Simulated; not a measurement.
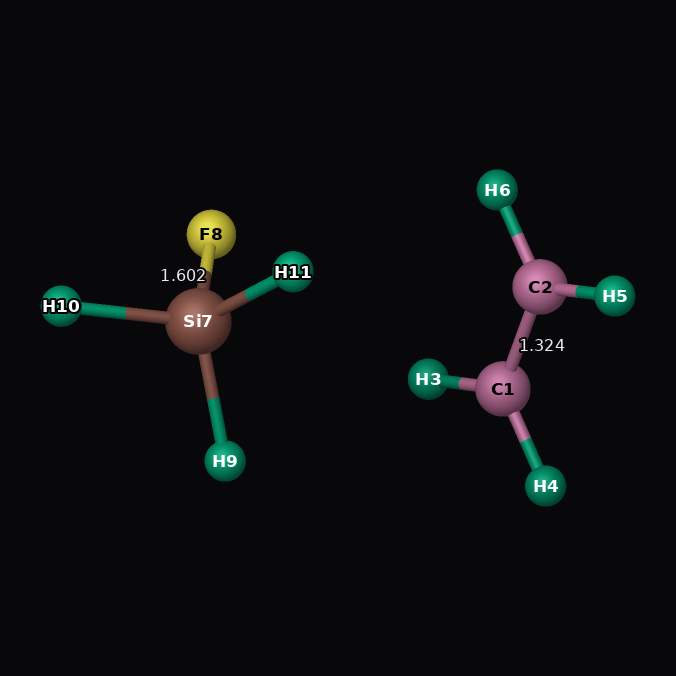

The numbers beside the sticks are distances in Å. Sticks don't show bond order. The geometry was computed by an optimisation with PBE0-D4/def2-TZVP.

Q: Assign a bond order to each marked bond.

A: C1–C2 double; Si7–F8 single.

Q: Write the SMILES.

A: C=C.F[SiH3]

Timing: the PBE0-D4/def2-TZVP relaxation behind this (11 atoms in its input) needed 16 s (wall time) on 4 threads of Intel Xeon 6975P-C. The host was shared, so the time is rough. The program was a development build.
